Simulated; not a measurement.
# C$_{3}$H$_{8}$BBr (SMILES CCB(C)Br): what the fields show

Input file:

```
crystal:
  periodic: [false, false, false]
  atoms:
    - symbol: C
      position_ang: [-1.139441, 0.443042, -0.993769]
    - symbol: C
      position_ang: [1.583864, 0.979999, -1.037307]
    - symbol: C
      position_ang: [2.282280, 0.050335, -0.009185]
    - symbol: B
      position_ang: [0.292969, 0.291594, -1.608245]
    - symbol: Br
      position_ang: [0.491511, -0.851003, -3.191358]
    - symbol: H
      position_ang: [-1.786796, -0.427268, -1.137611]
    - symbol: H
      position_ang: [-1.109474, 0.704885, 0.071373]
    - symbol: H
      position_ang: [-1.631268, 1.286648, -1.505988]
    - symbol: H
      position_ang: [2.299252, 1.230303, -1.829086]
    - symbol: H
      position_ang: [1.310147, 1.916724, -0.530986]
    - symbol: H
      position_ang: [1.612622, -0.215984, 0.817093]
    - symbol: H
      position_ang: [3.159808, 0.544112, 0.422572]
    - symbol: H
      position_ang: [2.618628, -0.879350, -0.480481]
basis:
  gaussian: {orbitals: def2-SVPD}
output: {forces: true, orbitals: {seedname: orbitals}}
hamiltonian: {xc: {name: PBE0}}
```

Launched as:

```sh
dft run input.yaml --threads 2 --pin off --max-ram 4350MiB --events-out events.jsonl --progress --plain --runs-dir runs
```

Geometry: B3LYP/6-31G*.

These are results of an electronic-structure code, the program, isolated molecule in a Gaussian basis; Kohn-Sham density functional theory, functional PBE0, not measurements.

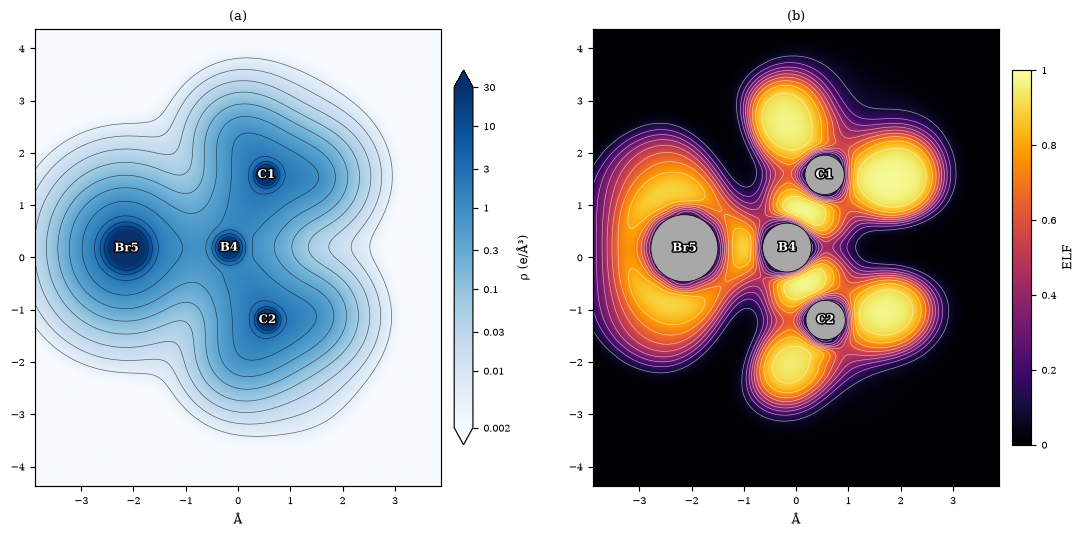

Figure 1. (a) electron density; (b) ELF on the plane of atoms C1, B4 and Br5. Grey discs cover the atomic cores in the ELF map.

Describe what can be read from this map.

Answer. The plane passes through C, B and Br nuclei.
C–B (1.57 Å): ρ is about 1.4 e/Å³ halfway; the ELF peaks at about 1 between the atoms: localised, covalent bonding.
B–Br (1.96 Å): ρ is about 1 e/Å³ halfway, with its minimum of 0.79 e/Å³ about 0.6 Å from B; the ELF peaks at about 0.90 between the atoms; a polar covalent bond.
The ELF also peaks beside Br5, away from the bonds: lone-pair regions.

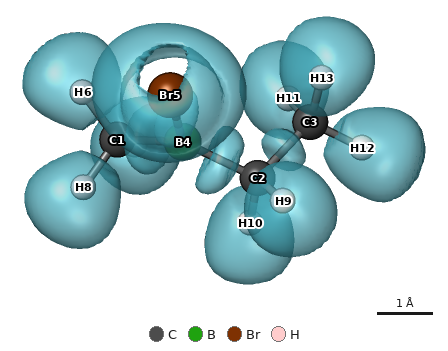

Figure 2. Isosurface of the ELF at 0.8 (cyan), seen from one side. Core shells and regions of very low density are left out.

What do the ELF domains correspond to?

Answer. The surface consists of one region between bonded B–Br atoms (shared pairs), two regions between bonded B–C atoms (shared pairs), one region between bonded C–C atoms (shared pairs), eight regions around hydrogen nuclei and one ring or bowl of non-bonding electrons around Br. Along the contacts the grid gives the following. C–C (1.55 Å): the ELF peaks at about 0.95 between the atoms; a shared electron pair.

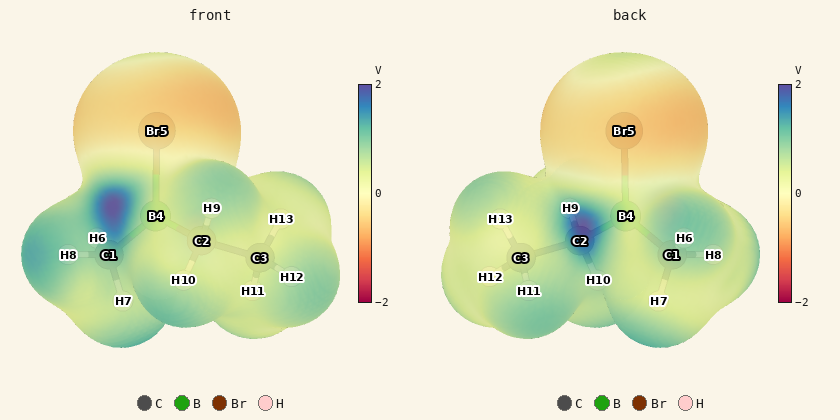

Figure 3. The electrostatic potential painted on the density surface at 0.004 e/bohr³, seen at a tilt and from behind; red is negative and blue positive.

Where is the surface potential most negative and most positive?

Answer. The most negative region (about −0.7 V) lies over Br5, the most positive (about +1.9 V) over B4. Br5 shows a σ-hole: about +0.5 V at the tip opposite its bond, against about −0.5 V on its flanks.

What dipole moment does the calculation give?

Answer. Its dipole moment is 1.93 D.

Cost: the run behind this (13 atoms in its input) took 15 s (wall time) on 2 threads of Intel Xeon at 2.5 GHz (Skylake/Cascade Lake). The host was shared, and the program was a development build.
